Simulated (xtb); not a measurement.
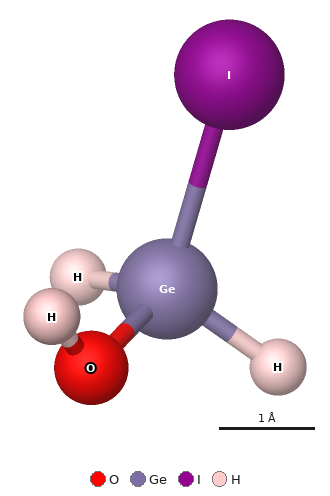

Figure 1. The structure as given in the input (ball-and-stick view, seen at a tilt). Sticks mark near contacts. Bond lengths as drawn: Ge–H 1.47 Å, Ge–I 2.50 Å, Ge–O 1.77 Å and H–O 0.95 Å.

## Frequency calculation, with input and output: GeH3IO

- system: GeH3IO, SMILES [OH][GeH2][I]
- method: GFN1-xTB (xtb 6.7.1)

The geometry was optimised with GFN1-xTB.

## Log
```
* xtb version 6.7.1
   ID    Z sym.   atoms
    1    8 O      1
    2   32 Ge     2
    3   53 I      3
    4    1 H      4-6

           -------------------------------------------------
          |                Calculation Setup                |
           -------------------------------------------------

          program call               : xtb input.xyz --gfn 1 -I detailed.inp --hess
          coordinate file            : input.xyz
          omp threads                :                     1

           -------------------------------------------------
          |                 G F N 1 - x T B                 |
           -------------------------------------------------

      * Hamiltonian:
        H0-scaling (s, p, d)           1.850000    2.250000    2.000000
        zeta-weighting                 0.000000
      * Dispersion:
        s8                             2.400000
        a1                             0.630000
        a2                             5.000000
        s9                             0.000000
      * Repulsion:
        kExp                           1.500000
        rExp                           1.000000
      * Coulomb:
        alpha                          2.000000
        third order                    atomic
        anisotropic                    false
      * Halogen bond correction:
        rad-scale                      1.300000
        damping                        0.440000

          ...................................................
          :                      SETUP                      :
          :.................................................:
          :  # basis functions                  30          :
          :  # atomic orbitals                  28          :
          :  # shells                           14          :
          :  # electrons                        20          :
          :  # halogen bonds                     1          :
          :  max. iterations                   250          :
          :  Hamiltonian                  GFN1-xTB          :
          :  restarted?                      false          :
          :  GBSA solvation                  false          :
          :  PC potential                    false          :
          :  electronic temp.          300.0000000     K    :
          :  accuracy                    1.0000000          :
          :  -> integral cutoff          0.2500000E+02      :
          :  -> integral neglect         0.1000000E-07      :
          :  -> SCF convergence          0.1000000E-05 Eh   :
          :  -> wf. convergence          0.2000000E-04 e    :
          :  Broyden damping             0.4000000          :
          :  net charge                          0          :
          :  unpaired electrons                  0          :
          ...................................................

 iter      E             dE          RMSdq      gap      omega  full diag
   1    -11.8434335 -0.118434E+02  0.711E+00    4.95       0.0  T
   2    -11.7638550  0.795785E-01  0.472E+00    5.70       1.0  T
   3    -12.0078895 -0.244034E+00  0.276E+00    6.07       1.0  T
   4    -12.0666131 -0.587237E-01  0.104E+00    6.40       1.0  T
   5    -12.0746496 -0.803646E-02  0.192E-01    6.39       1.0  T
   6    -12.0749475 -0.297855E-03  0.636E-02    6.39       1.0  T
   7    -12.0749845 -0.370558E-04  0.164E-02    6.39       2.5  T
   8    -12.0749867 -0.214730E-05  0.100E-02    6.39       4.1  T
   9    -12.0749879 -0.120958E-05  0.147E-03    6.39      27.7  T
  10    -12.0749879 -0.708532E-08  0.130E-03    6.39      31.5  T
  11    -12.0749879 -0.209665E-07  0.132E-05    6.39    3090.7  T
  12    -12.0749879  0.580869E-12  0.118E-05    6.39    3448.1  T

   *** convergence criteria satisfied after 12 iterations ***

         #    Occupation            Energy/Eh            Energy/eV
      -------------------------------------------------------------
         1        2.0000           -0.8997755             -24.4841
       ...           ...                  ...                  ...
         4        2.0000           -0.5612959             -15.2736
         5        2.0000           -0.5080605             -13.8250
         6        2.0000           -0.5028563             -13.6834
         7        2.0000           -0.4663811             -12.6909
         8        2.0000           -0.4617424             -12.5647
         9        2.0000           -0.4487320             -12.2106
        10        2.0000           -0.4440903             -12.0843 (HOMO)
        11                         -0.2092527              -5.6941 (LUMO)
        12                         -0.1815706              -4.9408
        13                         -0.1605434              -4.3686
        14                         -0.1304466              -3.5496
        15                         -0.1177372              -3.2038
       ...                                ...                  ...
        28                          0.5872823              15.9808
      -------------------------------------------------------------
                  HL-Gap            0.2348376 Eh            6.3903 eV
             Fermi-level           -0.3266715 Eh           -8.8892 eV

 SCC (total)                   0 d,  0 h,  0 min,  0.013 sec
 SCC setup                      ...        0 min,  0.000 sec (  1.003%)
 Dispersion                     ...        0 min,  0.000 sec (  0.315%)
 classical contributions        ...        0 min,  0.000 sec (  0.164%)
 integral evaluation            ...        0 min,  0.003 sec ( 21.759%)
 iterations                     ...        0 min,  0.005 sec ( 35.892%)
 molecular gradient             ...        0 min,  0.005 sec ( 38.829%)
 printout                       ...        0 min,  0.000 sec (  1.870%)

         :::::::::::::::::::::::::::::::::::::::::::::::::::::
         ::                     SUMMARY                     ::
         :::::::::::::::::::::::::::::::::::::::::::::::::::::
         :: total energy             -12.023195527950 Eh    ::
         :: gradient norm              0.000041806573 Eh/a0 ::
         :: HOMO-LUMO gap              6.390255428924 eV    ::
         ::.................................................::
         :: SCC energy               -12.074987892720 Eh    ::
         :: -> electrostatic           0.057654391547 Eh    ::
         :: repulsion energy           0.053569213092 Eh    ::
         :: dispersion energy         -0.001776848214 Eh    ::
         :: halogen bond corr.        -0.000000000109 Eh    ::
         :: add. restraining           0.000000000000 Eh    ::
         :: total charge              -0.000000000000 e     ::
         :::::::::::::::::::::::::::::::::::::::::::::::::::::

           -------------------------------------------------
          |                Numerical Hessian                |
           -------------------------------------------------
step length          :   0.00500
SCC accuracy         :   0.05000
Hessian scale factor :   1.00000
frozen atoms in %    :   0.00000    0
RMS gradient         :   0.00004
estimated CPU  time      0.01 min

writing file <hessian>.

 projected vibrational frequencies (cm⁻¹)
eigval :       -0.00    -0.00    -0.00    -0.00     0.00     0.00
eigval :      104.08   171.76   309.93   508.67   563.31   632.06
eigval :      680.21   773.35   859.63  2265.08  2319.01  3735.20
           -------------------------------------------------
          |                Property Printout                |
           -------------------------------------------------

    * Orbital Energies and Occupations

         #    Occupation            Energy/Eh            Energy/eV
      -------------------------------------------------------------
         1        2.0000           -0.8997756             -24.4841
         2        2.0000           -0.7362461             -20.0343
         3        2.0000           -0.6259832             -17.0339
         4        2.0000           -0.5612959             -15.2736
         5        2.0000           -0.5080605             -13.8250
         6        2.0000           -0.5028562             -13.6834
         7        2.0000           -0.4663811             -12.6909
         8        2.0000           -0.4617424             -12.5647
         9        2.0000           -0.4487320             -12.2106
        10        2.0000           -0.4440903             -12.0843 (HOMO)
        11                         -0.2092527              -5.6941 (LUMO)
        12                         -0.1815705              -4.9408
        13                         -0.1605433              -4.3686
        14                         -0.1304466              -3.5496
        15                         -0.1177372              -3.2038
        16                         -0.0951388              -2.5889
        17                         -0.0763826              -2.0785
        18                         -0.0732121              -1.9922
        19                         -0.0637018              -1.7334
        20                         -0.0594129              -1.6167
        21                         -0.0433003              -1.1783
       ...                                ...                  ...
        28                          0.5872823              15.9808
      -------------------------------------------------------------
                  HL-Gap            0.2348376 Eh            6.3903 eV
             Fermi-level           -0.3266715 Eh           -8.8892 eV

  Mulliken/CM5 charges         n(s)   n(p)   n(d)
     1O    -0.59159 -0.79737   1.702  4.890  0.000
     2Ge    0.33582  0.18013   1.251  1.777  0.636
     3I     0.02011  0.05938   2.032  4.968 -0.020
     4H     0.33450  0.51180   0.666  0.000  0.000
     5H    -0.05397  0.01789   1.054  0.000  0.000
     6H    -0.04488  0.02816   1.045  0.000  0.000

Wiberg/Mayer (AO) data.
largest (>0.10) Wiberg bond orders for each atom

 ---------------------------------------------------------------------------
     #   Z sym  total        # sym  WBO       # sym  WBO       # sym  WBO
 ---------------------------------------------------------------------------
     1   8 O    2.081 --     2 Ge   1.113     4 H    0.872
     2  32 Ge   4.402 --     3 I    1.433     1 O    1.113     6 H    0.923
                             5 H    0.919
     3  53 I    1.534 --     2 Ge   1.433
     4   1 H    0.897 --     1 O    0.872
     5   1 H    1.002 --     2 Ge   0.919
     6   1 H    1.002 --     2 Ge   0.923
 ---------------------------------------------------------------------------

Topologies differ in total number of bonds
Writing topology from bond orders to xtbtopo.mol

 dipole moment from electron density (au)
     X       Y       Z
  -0.2118   0.3242  -0.3640  total (Debye):    1.351

           -------------------------------------------------
          |               Frequency Printout                |
           -------------------------------------------------
 projected vibrational frequencies (cm⁻¹)
eigval :       -0.00    -0.00    -0.00    -0.00     0.00     0.00
eigval :      104.08   171.76   309.93   508.67   563.31   632.06
eigval :      680.21   773.35   859.63  2265.08  2319.01  3735.20
 reduced masses (amu)
   1: 44.31   2:106.43   3:107.95   4: 86.32   5: 88.71   6: 46.70   7:  5.47   8: 31.59
   9: 90.45  10:  6.22  11: 26.29  12:  1.98  13:  3.00  14:  3.05  15:  1.53  16:  2.15
  17:  1.60  18:  1.90
 IR intensities (km·mol⁻¹)
   1:  0.78   2:  0.14   3:  0.07   4:  0.06   5:  0.04   6:  0.01   7:240.14   8: 53.53
   9: 25.00  10: 78.42  11:212.28  12: 39.85  13: 37.02  14:411.20  15:153.62  16:427.46
  17:202.56  18: 26.52
 Raman intensities (Ä⁴*amu⁻¹)
   1:  0.00   2:  0.00   3:  0.00   4:  0.00   5:  0.00   6:  0.00   7:  0.00   8:  0.00
   9:  0.00  10:  0.00  11:  0.00  12:  0.00  13:  0.00  14:  0.00  15:  0.00  16:  0.00
  17:  0.00  18:  0.00
 output can be read by thermo (or use thermo option).
 writing <g98.out> molden fake output.
 recommended (thermochemical) frequency scaling factor: 1.0
           -------------------------------------------------
Molecule has no symmetry elements
It seems to be the C1 point group
          |             Thermodynamic Functions             |
           -------------------------------------------------

c1  symmetry found (for desy threshold:  0.10E+00) used in thermo

          ...................................................
          :                      SETUP                      :
          :.................................................:
          :  # frequencies                          12      :
          :  # imaginary freq.                       0      :
          :  linear?                             false      :
          :  only rotor calc.                    false      :
          :  symmetry                               c1      :
          :  rotational number                       1      :
          :  scaling factor                  1.0000000      :
          :  rotor cutoff                   50.0000000 cm⁻¹ :
          :  imag. cutoff                  -20.0000000 cm⁻¹ :
          :.................................................:

    mode    ω/cm⁻¹     T·S(HO)/kcal·mol⁻¹    T·S(FR)/kcal·mol⁻¹   T·S(vib)
   ------------------------------------------------------------------------
       1    104.08    -1.00668 ( 94.94%)    -0.83919 (  5.06%)    -0.99821
       2    171.76    -0.72037 ( 99.29%)    -0.69086 (  0.71%)    -0.72016
   ------------------------------------------------------------------------

   temp. (K)  partition function   enthalpy   heat capacity  entropy
                                   cal/mol     cal/K/mol   cal/K/mol   J/K/mol
 298.15  VIB   7.70                 1602.567     10.858      9.404
         ROT  0.197E+06              888.752      2.981     27.210
         INT  0.152E+07             2491.319     13.839     36.614
         TR   0.313E+28             1481.254      4.968     42.030
         TOT                        3972.5734    18.8069    78.6437   329.0452

       T/K    H(0)-H(T)+PV         H(T)/Eh          T*S/Eh         G(T)/Eh
   ------------------------------------------------------------------------
    298.15    0.633070E-02    0.357698E-01    0.373662E-01   -0.159632E-02
   ------------------------------------------------------------------------

         :::::::::::::::::::::::::::::::::::::::::::::::::::::
         ::                  THERMODYNAMIC                  ::
         :::::::::::::::::::::::::::::::::::::::::::::::::::::
         :: total free energy         -12.024791847961 Eh   ::
         ::.................................................::
         :: total energy              -12.023195527952 Eh   ::
         :: zero point energy           0.029439139105 Eh   ::
         :: G(RRHO) w/o ZPVE           -0.031035459114 Eh   ::
         :: G(RRHO) contrib.           -0.001596320009 Eh   ::
         :::::::::::::::::::::::::::::::::::::::::::::::::::::

           -------------------------------------------------
          | TOTAL ENERGY              -12.023195527952 Eh   |
          | TOTAL ENTHALPY            -11.987425690240 Eh   |
          | TOTAL FREE ENERGY         -12.024791847961 Eh   |
          | GRADIENT NORM               0.000041820824 Eh/α |
          | HOMO-LUMO GAP               6.390255194692 eV   |
           -------------------------------------------------

------------------------------------------------------------------------
------------------------------------------------------------------------
 total:
 *  cpu-time:     0 d,  0 h,  0 min,  0.392 sec
 * ratio c/w:     0.997 speedup
 SCF:
 *  cpu-time:     0 d,  0 h,  0 min,  0.013 sec
 * ratio c/w:     0.984 speedup
 analytical hessian:
 *  cpu-time:     0 d,  0 h,  0 min,  0.364 sec
 * ratio c/w:     0.998 speedup
```

## File vibspectrum
```
$vibrational spectrum
#  mode     symmetry     wave number   IR intensity    selection rules
#                         cm**(-1)      (km*mol⁻¹)        IR
     1                      -0.00         0.00000          -
     2                      -0.00         0.00000          -
     3                      -0.00         0.00000          -
     4                      -0.00         0.00000          -
     5                       0.00         0.00000          -
     6                       0.00         0.00000          -
     7        a            104.08       240.14404         YES
     8        a            171.76        53.53240         YES
     9        a            309.93        24.99926         YES
    10        a            508.67        78.42372         YES
    11        a            563.31       212.27630         YES
    12        a            632.06        39.84697         YES
    13        a            680.21        37.01951         YES
    14        a            773.35       411.20107         YES
    15        a            859.63       153.62415         YES
    16        a           2265.08       427.46407         YES
    17        a           2319.01       202.55813         YES
    18        a           3735.20        26.51964         YES
$end
```

## Standard error
```
normal termination of xtb
```

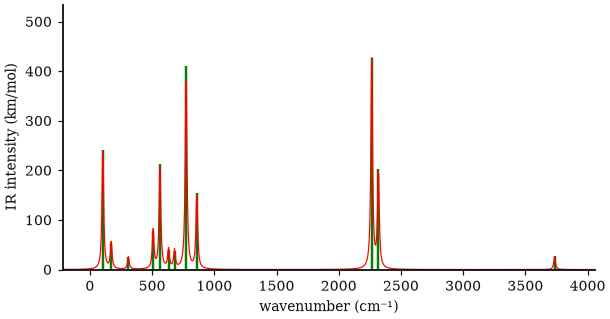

Figure 2. Harmonic infrared spectrum, unscaled: sticks (degenerate modes added up, dark ones marked on the axis) with a Lorentzian envelope of 16 cm⁻¹ full width, scaled to the tallest stick. 12 modes from 104 to 3735 cm⁻¹, none imaginary. The strongest line is at 2265 cm⁻¹ (427 km/mol). All modes, in cm⁻¹ (km/mol): 104 (240), 172 (54), 310 (25), 509 (78), 563 (212), 632 (40), 680 (37), 773 (411), 860 (154), 2265 (427), 2319 (203), 3735 (27).

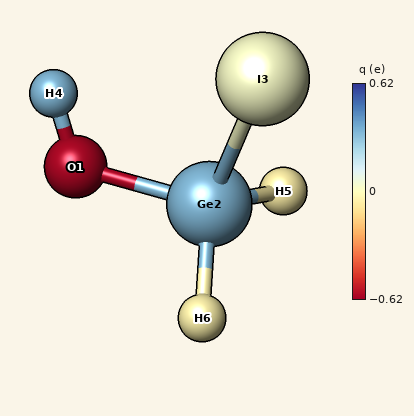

Figure 3. Mulliken charges, as the colour of each atom (ball-and-stick view, seen at a tilt; atoms are numbered from 1 in the order of the input). By element: O −0.59, Ge +0.34, I +0.02 and H −0.05 to +0.33 e.

This output came from the following input.

## The input (input.xyz)
```
6
start
O     -0.46098    -1.33305    -0.05451
Ge     0.45838     0.16721     0.10827
I     -1.20719     2.02884    -0.01500
H     -1.29314    -1.29092    -0.52069
H      1.43732     0.26920    -0.98769
H      1.10781     0.09472     1.42361
```

## File detailed.inp
```
$hess
   sccacc=0.05
$end
```

Command:
```bash
xtb input.xyz --gfn 1 -I detailed.inp --hess > out.txt
```

## Key numbers

| quantity | value |
| --- | --- |
| outcome | converged |
| electrons treated | 20 |
| total energy | −12.023196 hartree |
| dispersion energy | −0.001777 hartree |
| basis functions | 30 |
| HOMO | −12.08 eV |
| LUMO | −5.69 eV |
| zero-point energy | 0.029439 hartree |
| dipole moment | 1.35 D |
| wavenumbers, lowest and highest | 104 and 3735 cm⁻¹ |
| hardware | 1 thread of Intel Xeon @ 2.50GHz (Skylake/Cascade Lake), 189 GiB of memory available, shared host |
| peak memory | 0.071 GiB |

## Notes

Settings chosen away from the usual ones: method = gfn1-xtb; task = frequencies; x = {"hess_scc_accuracy": 0.05}; geo = {"prev": "A"}.
